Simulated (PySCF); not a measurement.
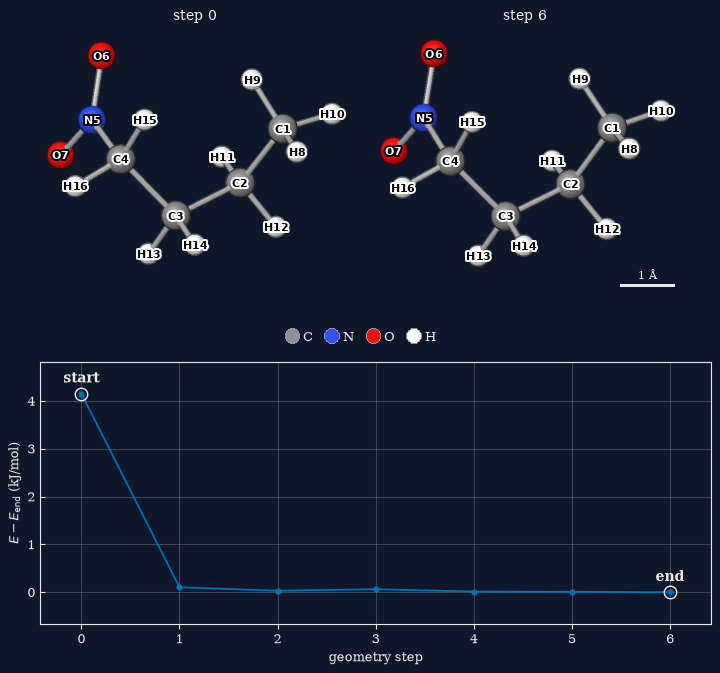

First and last geometry of a relaxation of C4H9NO2, with the history of the run. Style: ball-and-stick. Shown face on.

The start comes from GFN2-xTB.

The calculation used PBE0-D3(BJ)/def2-SVP geometry optimisation, gas phase in PySCF. 

Q: What do the curves and the structures tell?

A: It converged. After 6 geometry steps the energy has fallen by 4.15 kJ/mol. The atom that moves furthest after the best rigid fit is O7 (0.10 Å). By element the largest moves are O 0.10 Å, H 0.09 Å, N 0.05 Å, C 0.04 Å. Among the contacts that change: C4–N5 1.474 → 1.496 Å, C1–H10 1.087 → 1.100 Å, C3–C4 1.529 → 1.519 Å.

```csv
step,"E − E(0), kJ/mol"
0,0.00
1,-4.05
2,-4.12
3,-4.09
4,-4.14
5,-4.15
6,-4.15
```

Run time: the PBE0-D3(BJ)/def2-SVP geometry optimisation behind this (16 atoms in its input) took 96 s on one thread (processor not recorded).
